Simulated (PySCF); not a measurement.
**Excited-state calculation of C₆H₈**

C₆H₈, SMILES C=C1C=C(C)C1, computed with TDA CAM-B3LYP/def2-SVPD, vertical, gas phase, core orbitals frozen in the response (PySCF 2.14.0).

The geometry comes from this level: GFN2-xTB.

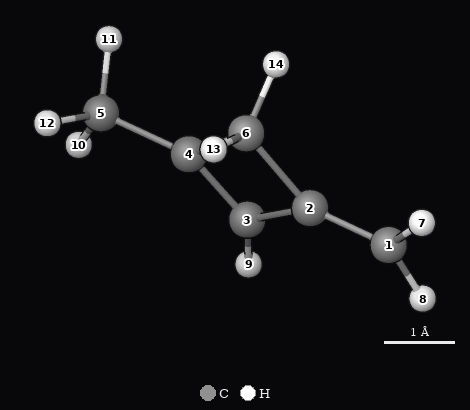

Fig. 1: The structure as given in the input (ball-and-stick view, seen at a tilt; atoms are numbered from 1 in the order of the input).

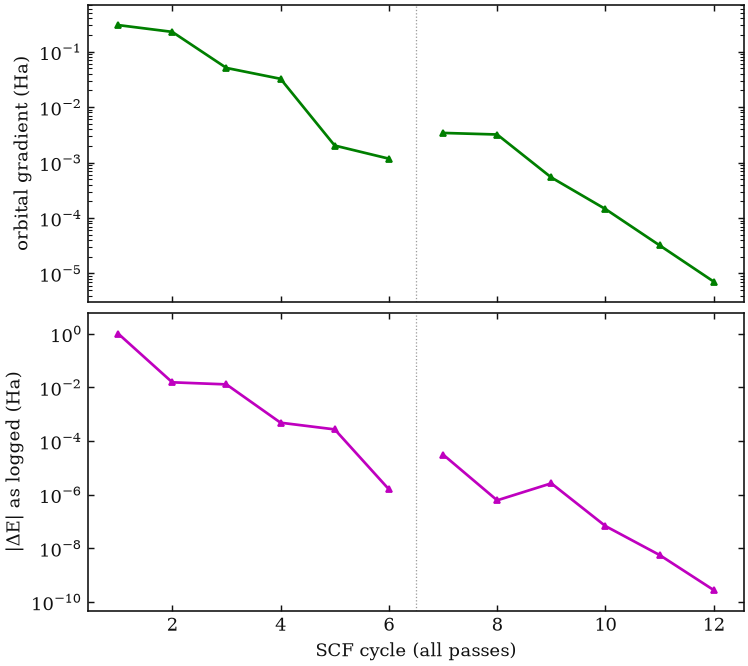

Fig. 2: Convergence of the self-consistent field: orbital gradient and size of the energy change against the SCF cycle. The dotted line marks the change from a coarse to the final integration grid. The first 6 cycles use a coarse grid, the final grid takes over at cycle 7, and the field converges after 12 cycles in all.

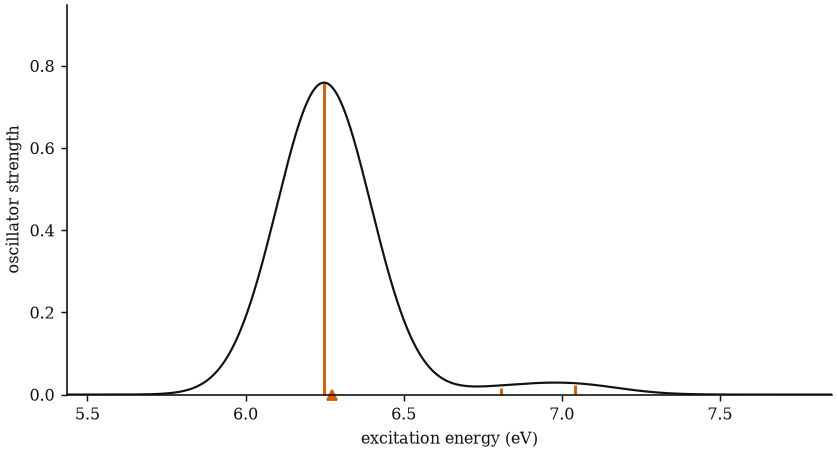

Fig. 3: Computed excitations as sticks (degenerate states added up, dark ones marked on the axis), with a Gaussian envelope of 0.35 eV full width at half maximum, scaled to the tallest. Of the 4 states the lowest lies at 6.25 eV (f = 0.759); the strongest line is at 6.25 eV, or 198 nm (f = 0.759).

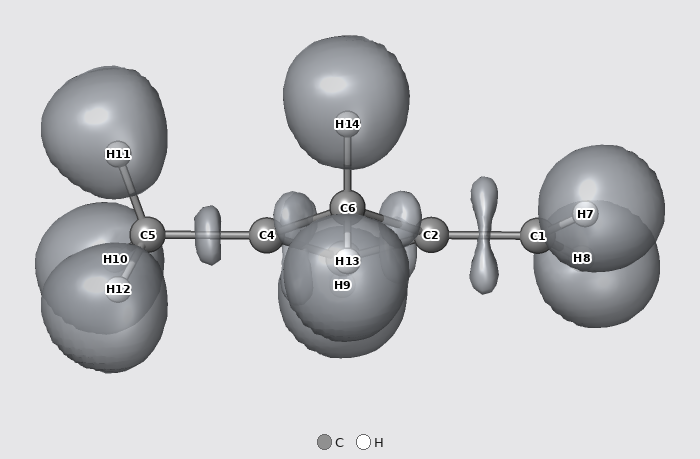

Fig. 4: Isosurface of the ELF at 0.9 (grey), seen from the side. Core shells and regions of very low density are left out. Profiles from the grid: C–C (1.32 Å): the ELF peaks at about 0.95 between the atoms; a double or triple bond. C–H (1.07 Å): the ELF climbs to about 1 towards the hydrogen, as it does in any bond to H (a covalent bond by its length).

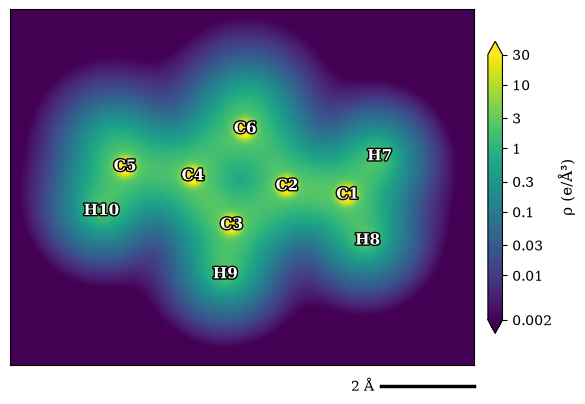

Fig. 5: Total electron density on the plane of atoms C2, C3 and C4. The section cuts through C and H sites. C–C (1.32 Å): ρ at the midpoint is about 2.3 e/Å³. C–H (1.07 Å): ρ is about 2 e/Å³ halfway. C–C (1.52 Å): ρ at the midpoint is about 1.7 e/Å³.

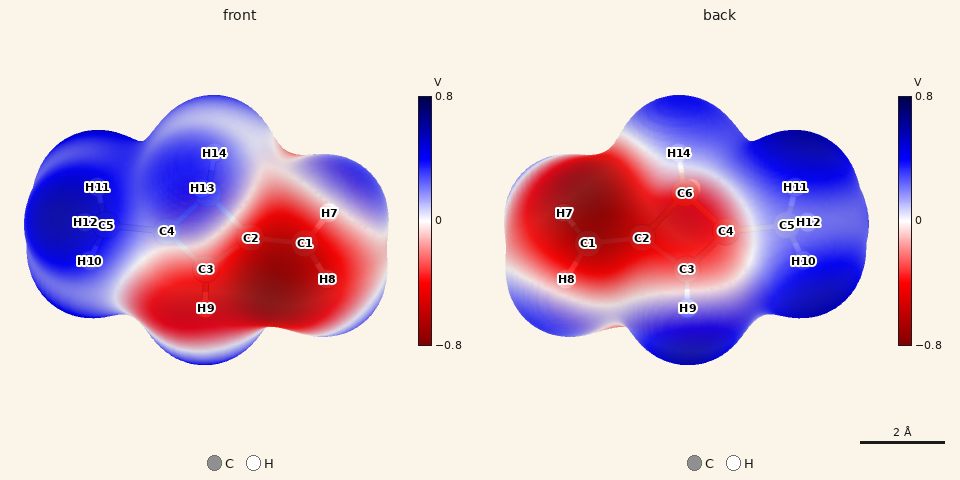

Fig. 6: The electrostatic potential painted on the density surface at 0.001 e/bohr³, seen at a tilt and from behind; red is negative and blue positive. A positive charge is drawn to the negative regions and a negative charge to the positive ones. Its dipole moment is 1.29 D.

The input and output of the run follow.

The input
```
{"job": {"kind": "uv", "xc": "CAM-B3LYP", "basis": "def2-SVPD", "nstates": 4, "ntriplets": 0, "tda": true}, "charge": 0, "multiplicity": 1}
C     -2.535489     0.402857     0.151097
C     -1.233357     0.216961     0.036158
C     -0.183079     0.594420    -0.904727
C      0.777326    -0.031676    -0.203217
C      2.235189    -0.235135    -0.338366
C     -0.182158    -0.509726     0.870874
H     -3.093624    -0.001986     0.978556
H     -3.090816     0.966830    -0.579594
H     -0.195597     1.163299    -1.816316
H      2.611670     0.250839    -1.235692
H      2.464098    -1.300484    -0.387780
H      2.753806     0.171364     0.530818
H     -0.018098    -0.100047     1.867368
H     -0.312584    -1.589408     0.942158
```

The first line tells a small driver script what to run in PySCF; the rest is the geometry in Å.

Launched with:
```bash
OMP_NUM_THREADS=1 python <driver script> task.json out
```

Log
```
coarse grid: 11480 points
cycle   1  E = -232.9986207239  dE =  1.016e+00  |g| = 3.014e-01  |ddm| = 8.122e+00
cycle   2  E = -233.0140412054  dE = -1.542e-02  |g| = 2.273e-01  |ddm| = 1.240e+00
cycle   3  E = -233.0269426824  dE = -1.290e-02  |g| = 5.087e-02  |ddm| = 5.741e-01
cycle   4  E = -233.0274232731  dE = -4.806e-04  |g| = 3.237e-02  |ddm| = 1.579e-01
cycle   5  E = -233.0276936447  dE = -2.704e-04  |g| = 2.027e-03  |ddm| = 6.381e-02
cycle   6  E = -233.0276952274  dE = -1.583e-06  |g| = 1.176e-03  |ddm| = 9.583e-03
final grid: 110224 points
cycle   7  E = -233.0788749723  dE = -3.128e-05  |g| = 3.423e-03  |ddm| = 1.300e-01
cycle   8  E = -233.0788755847  dE = -6.124e-07  |g| = 3.207e-03  |ddm| = 1.869e-02
cycle   9  E = -233.0788782215  dE = -2.637e-06  |g| = 5.383e-04  |ddm| = 6.614e-03
cycle  10  E = -233.0788782886  dE = -6.710e-08  |g| = 1.450e-04  |ddm| = 1.176e-03
cycle  11  E = -233.0788782942  dE = -5.579e-09  |g| = 3.214e-05  |ddm| = 4.704e-04
cycle  12  E = -233.0788782945  dE = -2.742e-10  |g| = 7.123e-06  |ddm| = 7.612e-05
converged SCF energy = -233.0788782945

Static polarisability (au): isotropic 73.525, principal 49.592 66.116 104.868

Singlet excitations
state   eV       nm        f      main configurations
  1   6.2479    198.4   0.75894   H->L 0.93
  2   6.2727    197.7   0.00512   H->L+1 0.86
  3   6.8081    182.1   0.01514   H->L+2 0.83
  4   7.0415    176.1   0.02347   H->L+4 0.60, H-1->L 0.38
```

Key numbers

| quantity | value |
| --- | --- |
| outcome | converged |
| total energy | −233.078878 hartree |
| HOMO | −7.62 eV |
| LUMO | 0.81 eV |
| dipole moment | 1.29 D |
| mean polarisability | 73.53 a.u. |
| lowest excitation | 6.25 eV |
| hardware | 1 CPU thread, shared host |
| wall time | 34 s |
| peak memory | 0.77 GiB |

Hardware: one thread of Arm Neoverse N1. The machine was shared with other jobs.
